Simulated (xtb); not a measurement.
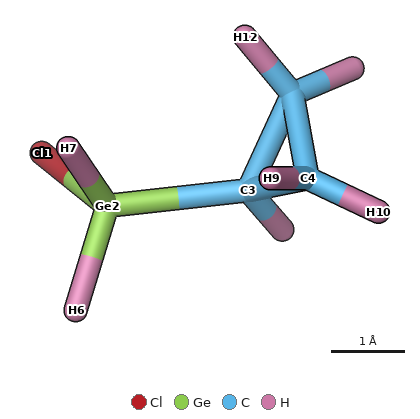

Fig. 1: The input geometry (stick view, seen at a tilt; atoms are numbered from 1 in the order of the input). Sticks mark near contacts. Bond lengths as drawn: Cl–Ge 2.10 Å, C–C 1.49 to 1.50 Å, C–Ge 1.96 Å, C–H 1.08 Å and Ge–H 1.51 Å.

Run report: C$_{3}$H$_{7}$ClGe (charge +1), energy and gradient calculation

- system: C$_{3}$H$_{7}$ClGe, charge +1, multiplicity 2
- method: GFN0-xTB (xtb 6.7.1)

The geometry is that of the parent species in another charge or spin state. The geometry comes from this level: GFN2-xTB.

The program's output:
```
* xtb version 6.7.1
   ID    Z sym.   atoms
    1   17 cl     1
    2   32 ge     2
    3    6 c      3-5
    4    1 h      6-12

           -------------------------------------------------
          |                Calculation Setup                |
           -------------------------------------------------

          program call               : xtb coord --grad --json --gfn 0
          coordinate file            : coord
          omp threads                :                     1

           -------------------------------------------------
          |                 G F N 0 - x T B                 |
           -------------------------------------------------

      * Hamiltonian:
        H0-scaling (s, p, d)           2.000000    2.486800    2.270000
        zeta-weighting                 1.000000
      * Dispersion:
        s8                             2.850000
        a1                             0.800000
        a2                             4.600000
        s9                             0.000000
      * Repulsion:
        kExp                           1.500000
        rExp                           1.000000
      * Coulomb:
        alpha                          0.000000
        third order                    atomic
        anisotropic                    false
      * Polar bond correction:
        rad-shift                      0.053700
        strength                      -0.012900
        en-exp                         3.484700
        en-scale                       0.509700

          ...................................................
          :                      SETUP                      :
          :.................................................:
          :  # basis functions                  46          :
          :  # atomic orbitals                  44          :
          :  # shells                           26          :
          :  # electrons                        29          :
          :  electronic temp.          300.0000000     K    :
          :  accuracy                    1.0000000          :
          :  -> integral cutoff          0.2500000E+02      :
          :  -> integral neglect         0.1000000E-07      :
          ...................................................
  Checking positiv definite overlap ...  done.

         #    Occupation            Energy/Eh            Energy/eV
      -------------------------------------------------------------
         1        2.0000           -0.9707401             -26.4152
       ...           ...                  ...                  ...
         9        2.0000           -0.5054102             -13.7529
        10        2.0000           -0.4882161             -13.2850
        11        2.0000           -0.4765490             -12.9676
        12        2.0000           -0.4639715             -12.6253
        13        2.0000           -0.4592180             -12.4960
        14        1.9998           -0.4560427             -12.4096
        15        1.0002           -0.4399773             -11.9724 (HOMO)
        16                         -0.1783660              -4.8536 (LUMO)
        17                         -0.1631041              -4.4383
        18                         -0.1458422              -3.9686
        19                         -0.1402865              -3.8174
        20                         -0.1189825              -3.2377
       ...                                ...                  ...
        44                          1.4082976              38.3217
      -------------------------------------------------------------
                  HL-Gap            0.2616112 Eh            7.1188 eV
             Fermi-level            0.0000000 Eh            0.0000 eV

 EHT (total)                   0 d,  0 h,  0 min,  0.003 sec
 EHT setup                      ...        0 min,  0.000 sec (  1.790%)
 Coordination number            ...        0 min,  0.000 sec (  0.720%)
 EEQ model density              ...        0 min,  0.000 sec (  1.207%)
 D4 Dispersion                  ...        0 min,  0.000 sec (  3.558%)
 Integral evaluation            ...        0 min,  0.001 sec ( 27.088%)
 Cholesky factorization         ...        0 min,  0.000 sec (  2.170%)
 Zeroth order Hamiltonian       ...        0 min,  0.000 sec ( 14.603%)
 Gradient calculation           ...        0 min,  0.001 sec ( 43.549%)

         :::::::::::::::::::::::::::::::::::::::::::::::::::::
         ::                     SUMMARY                     ::
         :::::::::::::::::::::::::::::::::::::::::::::::::::::
         :: total energy             -14.814207341332 Eh    ::
         :: gradient norm              0.045741158365 Eh/a0 ::
         :: HOMO-LUMO gap              7.118804139588 eV    ::
         ::.................................................::
         :: H0 energy                -16.246167696059 Eh    ::
         :: repulsion energy           0.178604134409 Eh    ::
         :: electrostat energy         1.256226804035 Eh    ::
         :: -> Gsolv                   0.000000000000 Eh    ::
         ::    -> Gsasa                0.000000000000 Eh    ::
         ::    -> Gshift               0.000000000000 Eh    ::
         :: dispersion energy         -0.002870583717 Eh    ::
         :: short-range corr.          0.000000000000 Eh    ::
         :: add. restraining           0.000000000000 Eh    ::
         :: total charge               1.000000000000 e     ::
         :::::::::::::::::::::::::::::::::::::::::::::::::::::

           -------------------------------------------------
          |                Property Printout                |
           -------------------------------------------------

    * Orbital Energies and Occupations

         #    Occupation            Energy/Eh            Energy/eV
      -------------------------------------------------------------
         1        2.0000           -0.9707401             -26.4152
       ...           ...                  ...                  ...
         3        2.0000           -0.6315876             -17.1864
         4        2.0000           -0.6018298             -16.3766
         5        2.0000           -0.5904645             -16.0674
         6        2.0000           -0.5668133             -15.4238
         7        2.0000           -0.5425864             -14.7645
         8        2.0000           -0.5074109             -13.8074
         9        2.0000           -0.5054102             -13.7529
        10        2.0000           -0.4882161             -13.2850
        11        2.0000           -0.4765490             -12.9676
        12        2.0000           -0.4639715             -12.6253
        13        2.0000           -0.4592180             -12.4960
        14        1.9998           -0.4560427             -12.4096
        15        1.0002           -0.4399773             -11.9724 (HOMO)
        16                         -0.1783660              -4.8536 (LUMO)
        17                         -0.1631041              -4.4383
        18                         -0.1458422              -3.9686
        19                         -0.1402865              -3.8174
        20                         -0.1189825              -3.2377
        21                         -0.1108294              -3.0158
        22                         -0.1061282              -2.8879
        23                         -0.1031389              -2.8066
        24                         -0.0964255              -2.6239
        25                         -0.0800186              -2.1774
        26                         -0.0720642              -1.9610
       ...                                ...                  ...
        44                          1.4082976              38.3217
      -------------------------------------------------------------
                  HL-Gap            0.2616112 Eh            7.1188 eV
             Fermi-level            0.0000000 Eh            0.0000 eV

     #   Z          covCN         q      C6AA      α(0)
     1  17          0.817    -0.130   101.165    15.374
     2  32          3.590     0.661   173.924    23.560
     3   6          3.767    -0.255    28.718     7.730
     4   6          3.813    -0.127    25.658     7.298
     5   6          3.814    -0.118    25.452     7.269
     6   1          0.934     0.015     2.804     2.618
     7   1          0.935    -0.001     3.081     2.744
     8   1          0.925     0.210     1.051     1.603
     9   1          0.926     0.171     1.256     1.752
    10   1          0.926     0.200     1.099     1.640
    11   1          0.926     0.200     1.097     1.638
    12   1          0.925     0.173     1.243     1.744

 Mol. C6AA /au·bohr⁶  :       2240.354814
 Mol. C8AA /au·bohr⁸  :      92421.879924
 Mol. α(0) /au        :         74.970178

Wiberg/Mayer (AO) data.
largest (>0.10) Wiberg bond orders for each atom

 ---------------------------------------------------------------------------
     #   Z sym  total        # sym  WBO       # sym  WBO       # sym  WBO
 ---------------------------------------------------------------------------
     1  17      1.617 --     2      1.264     3      0.124
     2  32      3.888 --     1      1.264     7      0.871     6      0.865
                             3      0.713
     3   6      3.821 --     5      1.013     4      0.983     8      0.945
                             2      0.713     1      0.124
     4   6      3.951 --     3      0.983    10      0.976     9      0.960
                             5      0.892
     5   6      3.956 --     3      1.013    11      0.978    12      0.958
                             4      0.892
     6   1      0.977 --     2      0.865
     7   1      0.974 --     2      0.871
     8   1      0.984 --     3      0.945
     9   1      0.983 --     4      0.960
    10   1      0.982 --     4      0.976
    11   1      0.985 --     5      0.978
    12   1      0.982 --     5      0.958
 ---------------------------------------------------------------------------

Topologies differ in total number of bonds
Writing topology from bond orders to xtbtopo.mol

 dipole moment from electron density (au)
     X       Y       Z
  -1.1783   0.3548  -0.1480  total (Debye):    3.150

           -------------------------------------------------
          | TOTAL ENERGY              -14.814207341332 Eh   |
          | GRADIENT NORM               0.045741158365 Eh/α |
          | HOMO-LUMO GAP               7.118804139588 eV   |
           -------------------------------------------------

------------------------------------------------------------------------
------------------------------------------------------------------------
 total:
 *  cpu-time:     0 d,  0 h,  0 min,  0.012 sec
 * ratio c/w:     1.000 speedup
 SCF:
 *  cpu-time:     0 d,  0 h,  0 min,  0.003 sec
 * ratio c/w:     1.000 speedup
```

Standard error:
```
normal termination of xtb
```

The run was set up as follows.

Input (coord):
```
$coord
     -5.188299766944      2.305276899431     -2.175414920147  cl
     -1.668288017342      2.718956845373     -0.382404978579  ge
     -0.523832081746     -0.572530323978      0.883484757785  c
      2.251249629528     -1.107114947373      1.144304757506  c
      0.776809718050     -2.359398655640     -0.901361566924  c
     -1.997024773982      4.681040583310      1.675072134130  h
      0.180960173694      3.734476767485     -2.315254653369  h
     -1.741779466329     -1.435946190319      2.286228460095  h
      3.572205985164      0.358008614310      0.615502696052  h
      2.866109818697     -2.229593368140      2.734093551631  h
      0.377246026259     -4.353777813048     -0.741245072384  h
      1.094623857689     -1.739398411412     -2.822986268533  h
$end
```

File .CHRG:
```
1
```

File .UHF:
```
1
```

Run as:
```bash
xtb coord --grad --json --gfn 0 > run.log 2> xtb.err
```

Summary:

```csv
quantity,value
outcome,converged
electrons treated,29
total energy,−14.814207 hartree
dispersion energy,−0.002871 hartree
basis functions,46
largest force,1.617 eV/Å
hardware,"1 thread of Arm Neoverse V1, 24 GiB of memory available, shared host"
peak memory,0.073 GiB
```
